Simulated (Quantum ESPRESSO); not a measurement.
**WI3F: relaxation of cell and atoms (part 1 of 2)**

- system: WI3F (5 atoms in the cell)
- method: Kohn-Sham DFT of a periodic cell, B86bPBE, JTH 2.0 PBE, no spin polarisation (Quantum ESPRESSO 7.5)

The structure was made by swapping elements on the sites of another compound; it need not be a known phase.

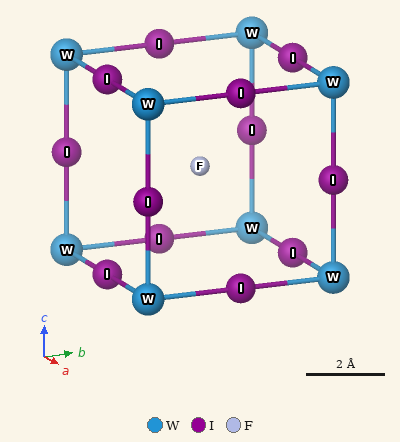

**Figure 1.** The input geometry (ball-and-stick view of the cell of the calculation, seen slightly off an axis). An atom can appear more than once, as a periodic image.

### Input file
```
&CONTROL
  calculation = 'vc-relax'
  prefix = 'pwscf'
  outdir = './tmp'
  pseudo_dir = './pseudo'
  tprnfor = .true.
  tstress = .true.
  disk_io = 'low'
  nstep = 40
  forc_conv_thr = 0.0004
  etot_conv_thr = 1d-05
/
&SYSTEM
  ibrav = 0
  nat = 5
  ntyp = 3
  ecutwfc = 36
  ecutrho = 216
  nbnd = 30
  input_dft = 'b86bpbe'
  occupations = 'smearing'
  smearing = 'mv'
  degauss = 0.00999582
/
&ELECTRONS
  conv_thr = 1d-09
  electron_maxstep = 120
  mixing_beta = 0.5
/
&IONS
  ion_dynamics = 'bfgs'
/
&CELL
  cell_dynamics = 'bfgs'
  press = 0
  press_conv_thr = 0.3
/
ATOMIC_SPECIES
W    183.8400 W.GGA_PBE-JTH.UPF
I    126.9045 I.GGA_PBE-JTH.UPF
F     18.9984 F.GGA_PBE-JTH.UPF
CELL_PARAMETERS bohr
   9.8227115093    0.0000000000    0.0000000000
   0.0000000000    9.8227115093    0.0000000000
   0.0000000000    0.0000000000    9.8227115093
ATOMIC_POSITIONS bohr
W      0.0000000000    0.0000000000    0.0000000000
I      4.9113557547    0.0000000000    0.0000000000
I      0.0000000000    4.9113557547    0.0000000000
I      0.0000000000    0.0000000000    4.9113557547
F      4.9113557547    4.9113557547    4.9113557547
K_POINTS automatic
5 5 5 0 0 0
```

Machine: 1 thread of Intel Xeon (Sapphire Rapids), 16 GiB of memory available, shared host.

Command:
```bash
OMP_NUM_THREADS=1 pw.x -in pw.in > pw.out
```

### The program's output
```
This program is part of the open-source Quantum ESPRESSO suite
     for quantum simulation of materials; please cite
         "P. Giannozzi et al., J. Phys.:Condens. Matter 21 395502 (2009);
         "P. Giannozzi et al., J. Phys.:Condens. Matter 29 465901 (2017);
         "P. Giannozzi et al., J. Chem. Phys. 152 154105 (2020);
          URL
     in publications or presentations arising from this work. More details at

     file W.GGA_PBE-JTH.UPF: wavefunction(s)  5S 6S 5P 6P 5D 0D renormalized
     file I.GGA_PBE-JTH.UPF: wavefunction(s)  0S 0P renormalized
     file F.GGA_PBE-JTH.UPF: wavefunction(s)  0S 2P 0P renormalized

     IMPORTANT: XC functional enforced from input :
     Exchange-correlation= B86BPBE
                           (   1   4  22   4   0   0   0)
     Any further DFT definition will be discarded
     Please, verify this is what you really want

     Message from routine setup:
     using ibrav=0 with symmetry is DISCOURAGED, use correct ibrav instead

     G-vector sticks info
     --------------------
     sticks:   dense  smooth     PW     G-vecs:    dense   smooth      PW
     Sum        1649    1101    325                50685    27609    4337

     Using Slab Decomposition

     bravais-lattice index     =            0
     lattice parameter (alat)  =       9.8227  a.u.
     unit-cell volume          =     947.7508 (a.u.)^3
     number of atoms/cell      =            5
     number of atomic types    =            3
     number of electrons       =        42.00
     number of Kohn-Sham states=           30
     kinetic-energy cutoff     =      36.0000  Ry
     charge density cutoff     =     216.0000  Ry
     scf convergence threshold =      1.0E-09
     mixing beta               =       0.5000
     number of iterations used =            8  plain     mixing
     energy convergence thresh.=      1.0E-05
     force convergence thresh. =      4.0E-04
     press convergence thresh. =      3.0E-01
     Exchange-correlation= B86BPBE
                           (   1   4  22   4   0   0   0)
     nstep                     =           40

     celldm(1)=   9.822712  celldm(2)=   0.000000  celldm(3)=   0.000000
     celldm(4)=   0.000000  celldm(5)=   0.000000  celldm(6)=   0.000000

     crystal axes: (cart. coord. in units of alat)
               a(1) = (   1.000000   0.000000   0.000000 )
               a(2) = (   0.000000   1.000000   0.000000 )
               a(3) = (   0.000000   0.000000   1.000000 )

     reciprocal axes: (cart. coord. in units 2 pi/alat)
               b(1) = (  1.000000  0.000000  0.000000 )
               b(2) = (  0.000000  1.000000  0.000000 )
               b(3) = (  0.000000  0.000000  1.000000 )

     PseudoPot. # 1 for W  read from file:
     W.GGA_PBE-JTH.UPF
     Pseudo is Projector augmented-wave + core cor, Zval = 14.0
     Generated using ATOMPAW code
     Shape of augmentation charge: BESSEL
     Using radial grid of 1121 points,  6 beta functions with:
                l(1) =   0
                l(2) =   0
                l(3) =   1
                l(4) =   1
                l(5) =   2
                l(6) =   2
     Q(r) pseudized with 0 coefficients

     PseudoPot. # 2 for I  read from file:
     I.GGA_PBE-JTH.UPF
     Pseudo is Projector augmented-wave + core cor, Zval =  7.0
     Generated using ATOMPAW code
     Shape of augmentation charge: SINC**2
     Using radial grid of 1095 points,  4 beta functions with:
                l(1) =   0
                l(2) =   0
                l(3) =   1
                l(4) =   1
     Q(r) pseudized with 0 coefficients

     PseudoPot. # 3 for F  read from file:
     F.GGA_PBE-JTH.UPF
     Pseudo is Projector augmented-wave + core cor, Zval =  7.0
     Generated using ATOMPAW code
     Shape of augmentation charge: SINC**2
     Using radial grid of  953 points,  4 beta functions with:
                l(1) =   0
                l(2) =   0
                l(3) =   1
                l(4) =   1
     Q(r) pseudized with 0 coefficients

     atomic species   valence    mass     pseudopotential
     W                14.00   183.84000     W ( 1.00)
     I                 7.00   126.90450     I ( 1.00)
     F                 7.00    18.99840     F ( 1.00)

     48 Sym. Ops., with inversion, found

   Cartesian axes

     site n.     atom                  positions (alat units)
         1        W      tau(   1) = (   0.0000000   0.0000000   0.0000000  )
         2        I      tau(   2) = (   0.5000000   0.0000000   0.0000000  )
         3        I      tau(   3) = (   0.0000000   0.5000000   0.0000000  )
         4        I      tau(   4) = (   0.0000000   0.0000000   0.5000000  )
         5        F      tau(   5) = (   0.5000000   0.5000000   0.5000000  )

     number of k points=    10  Marzari-Vanderbilt smearing, width (Ry)=  0.0100
                       cart. coord. in units 2pi/alat
        k(    1) = (   0.0000000   0.0000000   0.0000000), wk =   0.0160000
        k(    2) = (   0.0000000   0.0000000   0.2000000), wk =   0.0960000
        k(    3) = (   0.0000000   0.0000000   0.4000000), wk =   0.0960000
        k(    4) = (   0.0000000   0.2000000   0.2000000), wk =   0.1920000
        k(    5) = (   0.0000000   0.2000000   0.4000000), wk =   0.3840000
        k(    6) = (   0.0000000   0.4000000   0.4000000), wk =   0.1920000
        k(    7) = (   0.2000000   0.2000000   0.2000000), wk =   0.1280000
        k(    8) = (   0.2000000   0.2000000   0.4000000), wk =   0.3840000
        k(    9) = (   0.2000000   0.4000000   0.4000000), wk =   0.3840000
        k(   10) = (   0.4000000   0.4000000   0.4000000), wk =   0.1280000

     Dense  grid:    50685 G-vectors     FFT dimensions: (  45,  45,  45)

     Smooth grid:    27609 G-vectors     FFT dimensions: (  40,  40,  40)

     Check: negative core charge=   -0.000007

     Initial potential from superposition of free atoms

     starting charge      41.9992, renormalised to      42.0000

     negative rho (up, down):  1.144E-02 0.000E+00
     Starting wfcs are   50 randomized atomic wfcs

     Self-consistent Calculation

     iteration #  1     ecut=    36.00 Ry     beta= 0.50
     Davidson diagonalization with overlap
     ethr =  1.00E-02,  avg # of iterations =  6.1

     negative rho (up, down):  1.336E-02 0.000E+00

     total energy              =   -1962.97070029 Ry
     estimated scf accuracy    <       0.62650633 Ry

     iteration #  2     ecut=    36.00 Ry     beta= 0.50
     Davidson diagonalization with overlap
     ethr =  1.49E-03,  avg # of iterations =  2.1

     negative rho (up, down):  1.364E-02 0.000E+00

     total energy              =   -1960.99961179 Ry
     estimated scf accuracy    <      24.29387707 Ry

     iteration #  3     ecut=    36.00 Ry     beta= 0.50
     Davidson diagonalization with overlap
     ethr =  1.49E-03,  avg # of iterations =  2.3

     negative rho (up, down):  1.453E-02 0.000E+00

     total energy              =   -1963.30947778 Ry
     estimated scf accuracy    <       0.44761957 Ry

     iteration #  4     ecut=    36.00 Ry     beta= 0.50
     Davidson diagonalization with overlap
     ethr =  1.07E-03,  avg # of iterations =  1.0

     negative rho (up, down):  1.537E-02 0.000E+00

     total energy              =   -1963.26810014 Ry
     estimated scf accuracy    <       0.35083770 Ry

     iteration #  5     ecut=    36.00 Ry     beta= 0.50
     Davidson diagonalization with overlap
     ethr =  8.35E-04,  avg # of iterations =  1.5

     negative rho (up, down):  1.557E-02 0.000E+00

     total energy              =   -1963.18420801 Ry
     estimated scf accuracy    <       0.23821262 Ry

     iteration #  6     ecut=    36.00 Ry     beta= 0.50
     Davidson diagonalization with overlap
     ethr =  5.67E-04,  avg # of iterations =  2.3

     negative rho (up, down):  1.560E-02 0.000E+00

     total energy              =   -1963.19803008 Ry
     estimated scf accuracy    <       0.01410592 Ry

     iteration #  7     ecut=    36.00 Ry     beta= 0.50
     Davidson diagonalization with overlap
     ethr =  3.36E-05,  avg # of iterations =  5.4

     negative rho (up, down):  1.528E-02 0.000E+00

     total energy              =   -1963.19913355 Ry
     estimated scf accuracy    <       0.07645089 Ry

     iteration #  8     ecut=    36.00 Ry     beta= 0.50
     Davidson diagonalization with overlap
     ethr =  3.36E-05,  avg # of iterations =  1.0

     negative rho (up, down):  1.549E-02 0.000E+00

     total energy              =   -1963.20134260 Ry
     estimated scf accuracy    <       0.00183651 Ry

     iteration #  9     ecut=    36.00 Ry     beta= 0.50
     Davidson diagonalization with overlap
     ethr =  4.37E-06,  avg # of iterations =  6.0

     negative rho (up, down):  1.547E-02 0.000E+00

     total energy              =   -1963.20064360 Ry
     estimated scf accuracy    <       0.05252111 Ry

     iteration # 10     ecut=    36.00 Ry     beta= 0.50
     Davidson diagonalization with overlap
     ethr =  4.37E-06,  avg # of iterations =  2.8

     negative rho (up, down):  1.533E-02 0.000E+00

     total energy              =   -1963.20103100 Ry
     estimated scf accuracy    <       0.00745828 Ry

[... 111 further cycles ...]
     iteration # 30     ecut=    36.00 Ry     beta= 0.50
     Davidson diagonalization with overlap
     ethr =  8.39E-07,  avg # of iterations =  1.0

     negative rho (up, down):  1.403E-02 0.000E+00

     total energy              =   -1963.23048307 Ry
     estimated scf accuracy    <       0.00027446 Ry

     iteration # 31     ecut=    36.00 Ry     beta= 0.50
     Davidson diagonalization with overlap
     ethr =  6.53E-07,  avg # of iterations =  1.0

     negative rho (up, down):  1.403E-02 0.000E+00

     total energy              =   -1963.23050497 Ry
     estimated scf accuracy    <       0.00017229 Ry

     iteration # 32     ecut=    36.00 Ry     beta= 0.50
     Davidson diagonalization with overlap
     ethr =  4.10E-07,  avg # of iterations =  1.0

     negative rho (up, down):  1.402E-02 0.000E+00

     total energy              =   -1963.23052760 Ry
     estimated scf accuracy    <       0.00005704 Ry

     iteration # 33     ecut=    36.00 Ry     beta= 0.50
     Davidson diagonalization with overlap
     ethr =  1.36E-07,  avg # of iterations =  1.0

     negative rho (up, down):  1.402E-02 0.000E+00

     total energy              =   -1963.23052651 Ry
     estimated scf accuracy    <       0.00001476 Ry

     iteration # 34     ecut=    36.00 Ry     beta= 0.50
     Davidson diagonalization with overlap
     ethr =  3.51E-08,  avg # of iterations =  1.0

     negative rho (up, down):  1.401E-02 0.000E+00

     total energy              =   -1963.23052754 Ry
     estimated scf accuracy    <       0.00000008 Ry
```

Timing: the B86bPBE cell relaxation behind this (5 atoms in its input) took 4.8 min on one thread of Intel Xeon Platinum 8488C (Sapphire Rapids). The machine was shared with other jobs, which can slow a run.
